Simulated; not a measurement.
System: Rb₂IrF₅ (defect cell), 8 atoms in the cell.

```
Ir Rb F
1.0
     2.71858    5.34905   -0.20820
    -3.03819    5.53358   -0.24571
     0.03011   -0.21038    4.78247
Ir Rb F
1 2 5
Direct
  0.00797 0.99004 0.51156
  0.67196 0.67908 0.20442
  0.31689 0.35323 0.79397
  0.16653 0.14226 0.28739
  0.68786 0.14863 0.28286
  0.14770 0.68932 0.27355
  0.84625 0.85796 0.71081
  0.84147 0.30774 0.72503
```

Method: DFT with PBE, PAW plane waves, Ueff = 2.78 eV on Ir d, spin-polarised, 4×4×4 k mesh, Methfessel-Paxton smearing of 0.012 eV.

What will the density of states look like?

There is a gap; over the k points computed it is 1.35 eV. By projected weight, the top eV of the valence band is Ir (60 %) and F (40 %); the bottom eV of the conduction band is Ir (70 %) and F (25 %).

The atoms aren't at rest in this cell (largest force 2.9 eV/Å), so the relaxed material can differ. Some starting moments didn't survive the run. Spin-orbit coupling is left out, which matters for Ir.

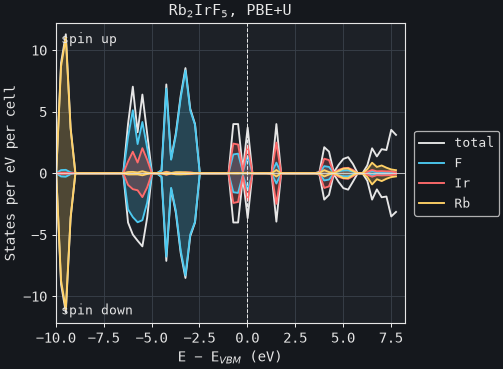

Density of states. Energies are counted from the top of the valence band. The partial curves are projected on Löwdin-orthogonalised atomic shells; they sum to less than the total at higher energies, where shells without a projector contribute. Spin-down states are drawn negative.

The run behind this (8 atoms in its input) took 2.8 min of wall time on one thread (processor not recorded). The program was a development build.
